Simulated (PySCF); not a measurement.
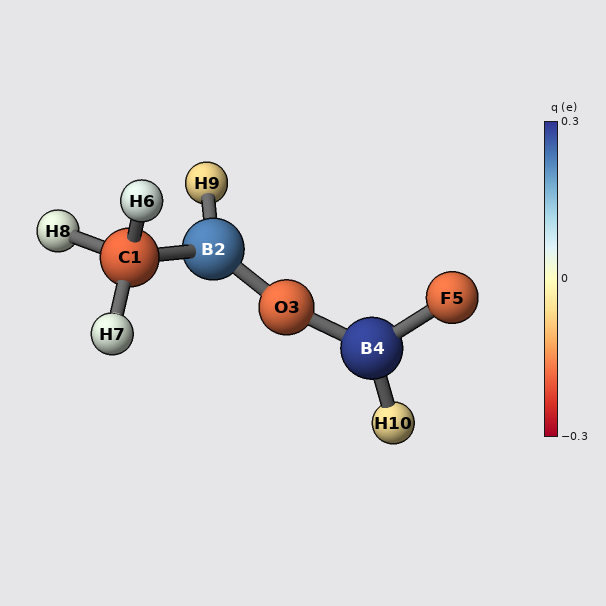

Atoms are coloured by their Hirshfeld charges. Geometry: a distorted geometry made from a computed GFN2-xTB structure, not a minimum. Level of theory: PBE0/pcSseg-1, gas phase (PySCF 2.14.0).

> Which atom carries the highest charge (most positive or least negative)?

B4 (0.28 e).

> And the lowest?

C1 (−0.18 e).

List the Hirshfeld charges.

```json
{"atom": "C1", "value (e)": "−0.18"}
{"atom": "B2", "value (e)": "0.22"}
{"atom": "O3", "value (e)": "−0.17"}
{"atom": "B4", "value (e)": "0.28"}
{"atom": "F5", "value (e)": "−0.17"}
{"atom": "H6", "value (e)": "0.05"}
{"atom": "H7", "value (e)": "0.04"}
{"atom": "H8", "value (e)": "0.04"}
{"atom": "H9", "value (e)": "−0.06"}
{"atom": "H10", "value (e)": "−0.05"}
```

Cost: the PBE0/pcSseg-1 NMR shielding run behind this (10 atoms in its input) took 11 s (wall time) on one thread (processor not recorded).
